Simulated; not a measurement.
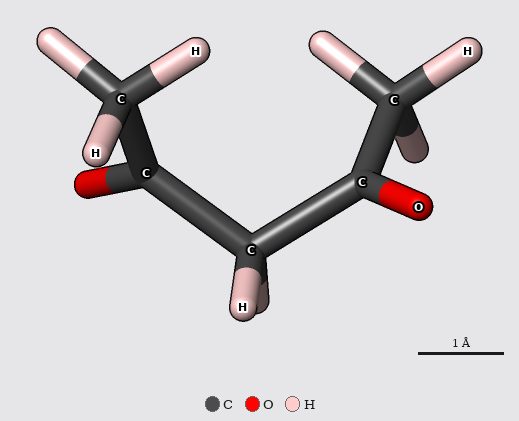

The structure (stick view, seen at a tilt). Bond lengths as drawn: C–C 1.49 to 1.55 Å, C–H 1.10 Å and C–O 1.20 Å.

**Single-point calculation of C₅H₈O₂ (charge +1)**

System: C₅H₈O₂, charge +1, multiplicity 2.
Method: CAM-B3LYP/def2-SVP, UKS.

The geometry was optimised with PBE0/def2-SVP.

Output:
```
Functional definition: CAM-B3LYP
  name "CAM-B3LYP"
  parameter alpha = 0.19
  parameter beta = 0.46
  parameter omega = 0.33/bohr
  parameter ac = 0.81
  exchange = (1 - alpha - beta)*b88_x + beta*b88_x_sr(omega) + alpha*exact_x + beta*exact_x_lr(omega)
  correlation = (1 - ac)*vwn5_c + ac*lyp_c
1540 factors; their error is unknown
370 factors; integrals over basis functions are off by at most 6.9e-6 eV
mean field evaluation 1: about -9380.0709 eV, gradient 4.5e1 eV
mean field evaluation 2: about -9380.1364 eV, gradient 4.9e1 eV
mean field evaluation 4: about -9388.5995 eV, gradient 1.7e0 eV
mean field evaluation 8: about -9388.6169 eV, gradient 2.4e-1 eV
mean field evaluation 16: about -9388.5893 eV, gradient 2.1e-3 eV
mean field -9388.58929002 eV, -345.0242925939 hartree, gradient 5.0e-5 eV, S^2 0.764809; 2 other end points of the search recorded, 0 dependent functions left out
reference -9388.58941897 eV, -345.0242973327 hartree; 27, 26 occupied and 111, 112 virtual orbitals, 1540 factors
Total energy: -9388.58941897 eV, -345.0242973327 hartree
```

This output came from the following input.

The input:
```yaml
crystal:
  periodic: [false, false, false]
  atoms:
    - {symbol: C, position_ang: [-0.930855, 1.511776, -0.990804]}
    - {symbol: C, position_ang: [-0.093414, 0.312605, -1.276280]}
    - {symbol: O, position_ang: [0.729008, 0.228050, -2.141431]}
    - {symbol: C, position_ang: [-0.315884, -1.000499, -0.487591]}
    - {symbol: C, position_ang: [-0.066351, -0.820205, 1.029286]}
    - {symbol: C, position_ang: [1.277819, -0.412106, 1.526634]}
    - {symbol: O, position_ang: [-1.004805, -1.105841, 1.714684]}
    - {symbol: H, position_ang: [-0.546827, 2.384914, -1.532152]}
    - {symbol: H, position_ang: [-1.957774, 1.290905, -1.330553]}
    - {symbol: H, position_ang: [-0.979549, 1.705829, 0.091608]}
    - {symbol: H, position_ang: [-1.356761, -1.322926, -0.659343]}
    - {symbol: H, position_ang: [0.377715, -1.777187, -0.851691]}
    - {symbol: H, position_ang: [1.239072, -0.194915, 2.600981]}
    - {symbol: H, position_ang: [1.658030, 0.452071, 0.960682]}
    - {symbol: H, position_ang: [1.970576, -1.252449, 1.345959]}
basis:
  gaussian:
    orbitals: def2-SVP
total_charge: 1
magnetization:
  spin_polarized: true
  initial_magnetization: 1
hamiltonian:
  xc: {name: CAM-B3LYP}
```

Launch command:
```bash
dft run molecule.yaml --threads 8 --pin off --max-ram 17400MiB --events-out events.jsonl --progress --plain --runs-dir runs
```

Results in brief:

| quantity | value |
| --- | --- |
| outcome | converged |
| total energy | −345.024297 hartree |
| basis functions | 138 |
| ⟨S²⟩ | 0.765 |
| SCF solution under orbital rotations | stable |
| hardware | 8 threads of Arm Neoverse V2, 24 GiB of memory available, shared host |
| wall time | 2.3 s (CPU time 16 s) |
| peak memory | 0.58 GiB |
